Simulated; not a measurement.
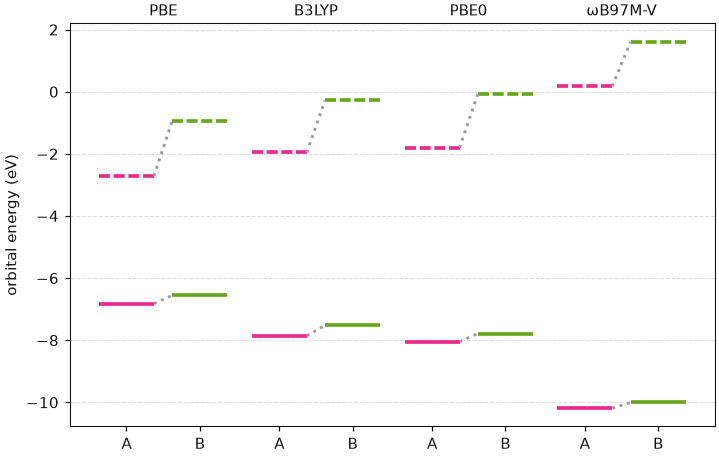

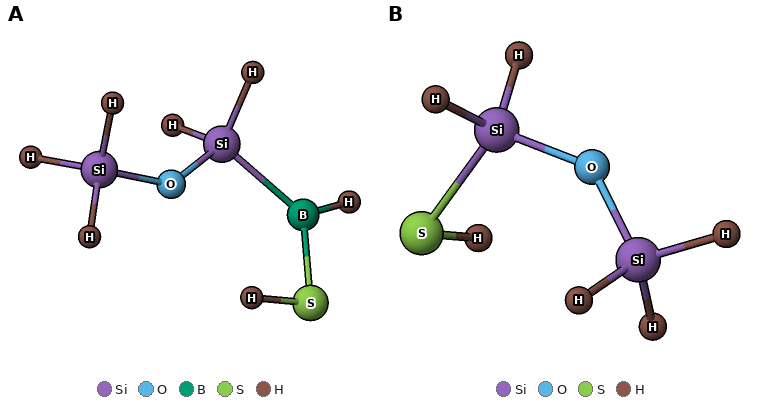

One change: A, BSi₂H₇SO (SMILES [SiH3]O[SiH2]BS), becomes B, Si₂H₆SO (SMILES [SiH3]O[SiH2]S). BH₂S (bound through B) on Si is replaced by SH. HOMO (solid) and LUMO (dashed) computed in def2-TZVPP at PBE0-D4/def2-TZVP geometries, both minima by their frequencies, gas phase. Empty levels above zero depend strongly on the basis.

What does the change do to HOMO and LUMO?

PBE: the HOMO rises by 0.27 eV, the LUMO rises by 1.78 eV, and the separation goes from 4.11 to 5.62 eV. B3LYP: the HOMO rises by 0.34 eV, the LUMO rises by 1.67 eV, and the separation goes from 5.90 to 7.24 eV. PBE0: the HOMO rises by 0.26 eV, the LUMO rises by 1.73 eV, and the separation goes from 6.24 to 7.71 eV. ωB97M-V: the HOMO rises by 0.18 eV, the LUMO rises by 1.43 eV, and the separation goes from 10.36 to 11.61 eV.

Do the functionals agree on the effect?

They agree on the direction for both levels; the HOMO shift lies between 0.18 and 0.34 eV and the LUMO shift between 1.43 and 1.78 eV, while the separations themselves differ by up to 6.3 eV between functionals.

Caveats: one conformer of each flexible molecule.
